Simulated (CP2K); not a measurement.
# SiF4 (silicon tetrafluoride): a chain of runs

Wanted: a geometry optimisation (singlet SiF4, PBE0-D3(0)/6-31+G*), then energy and gradient (doublet [SiF4]+, UPBE0-D3(0)/6-31+G*), then energy and gradient (doublet [SiF4]+, UPBE0-D3(0)/6-31+G*), then energy and gradient (doublet [SiF4]+, UPBE0-D3(0)/6-31+G*), then a structure relaxation (doublet [SiF4]+, UPBE0-D3(0)/6-31+G*) of F4Si. 

The results are computed with CP2K 2026.2.

## (1) The system as given

The species is SiF4 (5 atoms), meant as a singlet with charge 0. As SMILES, `F[Si](F)(F)F`. Geometry: relaxed at PBE0-D4/def2-TZVP. The run starts from this shape.

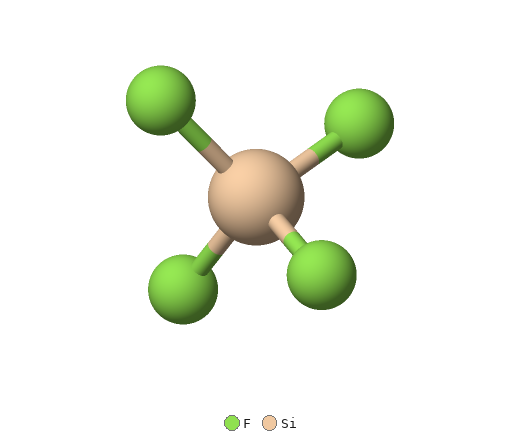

Viewed from a chosen angle; fluorine green, silicon light orange.

## (2) A structure relaxation at PBE0-D3(0)/6-31+G(d) (spherical functions, ngrids 4, three body dispersion yes) (run 1)

File gas.inp:

```
&force_eval
  method QUICKSTEP
  &dft
    basis_set_file_name ./6_31pgs.basis
    potential_file_name POTENTIAL
    ! Quickstep
    &qs
      method GAPW
      eps_default 1.0E-10
    &end
    ! plane-wave cutoff in Ry
    &mgrid
      cutoff 220
      rel_cutoff 50
      ngrids 4
    &end
    ! no periodic images
    &poisson
      periodic NONE
      poisson_solver MULTIPOLE
    &end
    &scf
      scf_guess ATOMIC
      eps_scf 1.0E-07
      max_scf 100
      added_mos 10
      &diagonalization
        algorithm STANDARD
      &end
      &mixing
        method DIRECT_P_MIXING
        alpha 0.4
      &end
    &end
    ! functional
    &xc
      &xc_functional
        &pbe
          scale_x 0.75
          scale_c 1.0
        &end
      &end
      ! exact exchange
      &hf
        fraction 0.25
        &screening
          eps_schwarz 1.0E-09
        &end
        &memory
          max_memory 1750
        &end
      &end
      &vdw_potential
        potential_type PAIR_POTENTIAL
        &pair_potential
          type DFTD3
          parameter_file_name dftd3.dat
          reference_functional PBE0
          r_cutoff 15
          calculate_c9_term T
        &end
      &end
    &end
    ! extra output
    &print
      &moments
        periodic F
        reference COM
        max_moment 1
      &end
      &mulliken OFF
      &end
      &hirshfeld OFF
      &end
    &end
  &end
  ! atoms, cell and kinds
  &subsys
    ! vacuum box
    &cell
      abc 10.4 10.1 10.5
      periodic NONE
    &end
    &coord
      F      0.143200    -0.791930     1.338460
      Si     0.000000     0.000000     0.000000
      F     -1.047100     1.144420     0.181750
      F     -0.477230    -0.967810    -1.129040
      F      1.381130     0.615320    -0.391170
    &end
    &topology
      &center_coordinates
      &end
    &end
    &kind F
      basis_set 6-31pGs
      potential ALL
    &end
    &kind Si
      basis_set 6-31pGs
      potential ALL
    &end
  &end
&end
&motion
  &geo_opt
    optimizer BFGS
    max_iter 60
    max_force 4.5E-04
    rms_force 3.0E-04
  &end
  &print
    &trajectory
      &each
        geo_opt 1
      &end
    &end
    &forces ON
      &each
        geo_opt 1
      &end
    &end
    &restart OFF
    &end
    &restart_history OFF
    &end
  &end
&end
&global
  project_name gas
  run_type GEO_OPT
  print_level LOW
&end
```

Launch:

```bash
OMP_NUM_THREADS=2 cp2k.psmp -i gas.inp -o gas.out
```

Log, shortened:

```text
CP2K| version string:                                       CP2K version 2026.2
[...]
 GLOBAL| Method name                                                        CP2K
[...]
 GLOBAL| Run type                                                        GEO_OPT
[...]
                             - Atoms:                                          5
[...]
                             - Spherical basis functions:                     94
[...]
 Number of electrons:                                                         50
[...]
     1 P_Mix/Diag. 0.40E+00    2.1     0.71598514      -689.1657492181 -6.89E+02
[...]
  *** SCF run converged in    12 steps ***
[...]
 ENERGY| Total FORCE_EVAL ( QS ) energy [hartree]           -688.621224076909471
[...]
 OPT| Step number                                                              0
[...]
 OPT| Total energy [hartree]                                     -688.6212240769
[...]
 OPT| Step number                                                              2
[...]
 OPT| Total energy [hartree]                                     -688.6224663461
[...]
 OPT| Step number                                                              3
[...]
     8 DIIS/Diag.  0.44E-07    0.4     0.00000008      -688.6224673838 -4.55E-13
  *** SCF run converged in     8 steps ***
[...]
  Overlap energy of the core charge distribution:               0.00000019879837
  Self energy of the core charge distribution:               -543.91396598392032
  Core Hamiltonian energy:                                   -180.48098734378823
  Hartree energy:                                              68.98130041526930
  Exchange-correlation energy:                                -15.23559908054336
  Hartree-Fock Exchange energy:                               -15.18894649719441
  Dispersion energy:                                           -0.00117944930923
[...]
 ENERGY| Total FORCE_EVAL ( QS ) energy [hartree]           -688.622467383802928
[...]
```

Run time: 58 s. Hardware: 2 threads of Arm Neoverse V2, shared host; peak memory 0.69 GiB.

The path in brief:

```csv
step,energy from the first frame kept (eV)
0,0.0000
1,-0.0236
2,-0.0338
3,-0.0338
```

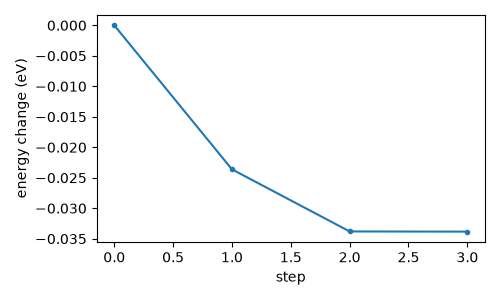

Energy along the run.

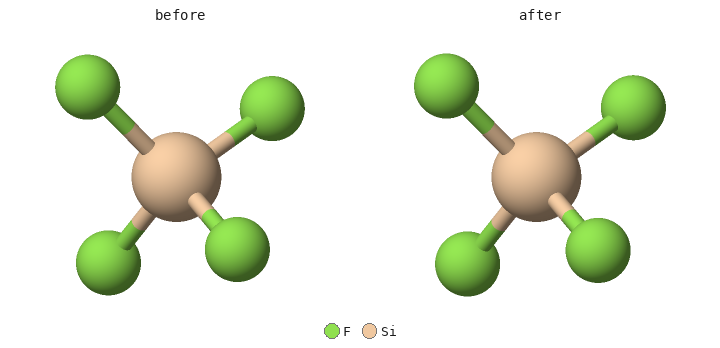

Before and after, at one scale.

After the run. Bond lengths: F1–Si2 1.581 Å, Si2–F3 1.581 Å, Si2–F4 1.581 Å, Si2–F5 1.581 Å. Angles: F1–Si2–F3 109.5°, F1–Si2–F4 109.5°, F1–Si2–F5 109.5°, F3–Si2–F4 109.5°, F3–Si2–F5 109.5°, F4–Si2–F5 109.5°.

(Continued in part 2 of 4.)
